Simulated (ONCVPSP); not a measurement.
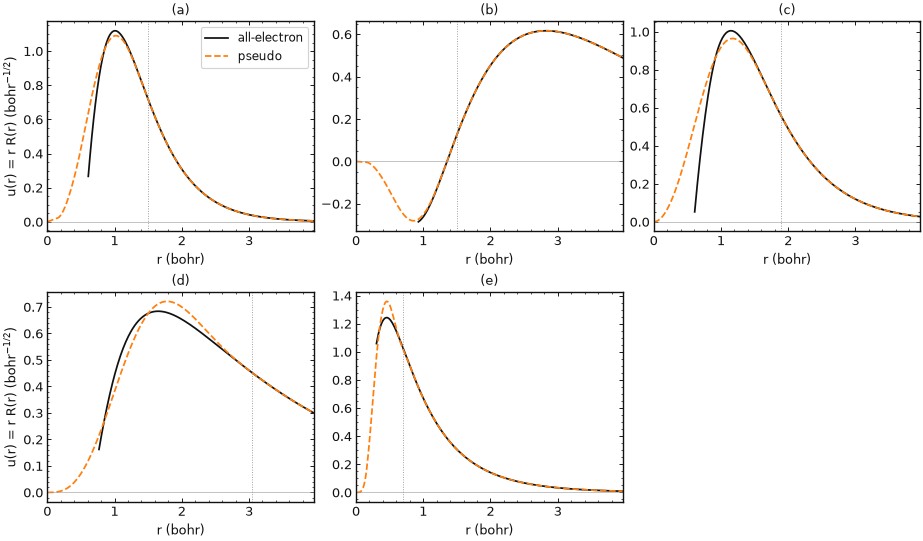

All-electron valence functions (solid) with their pseudo partners (dashed). Dotted lines mark the matching radii. The all-electron curves start outside the innermost oscillations, which aren't drawn.

ONCVPSP 4.0.1, LDA (Perdew-Zunger), scalar-relativistic. The levels are (a) -69.21 eV, (b) -5.40 eV, (c) -37.27 eV, (d) -3.39 eV, (e) -20.87 eV.

### Identify the atom and the shell in each panel.

Hafnium (Hf), core [Kr] 4d10, valence 4f13.5 5s2 5p6 5d2.5 6s2 (neutral): (a) 5s, (b) 6s, (c) 5p, (d) 5d, (e) 4f.

### Are the pseudo-waves norm-conserving?

Yes. The ONCV scheme keeps the all-electron norm inside the radius.

The potential isn't sound: its ghost test gives GHOST(-) flagged for s at -753.8 eV, p at -291.2 eV, d at -24.3 eV; no localised positive-energy state flagged.

Cost: the ONCVPSP run behind this needed 5 s of wall time on one thread (processor not recorded).
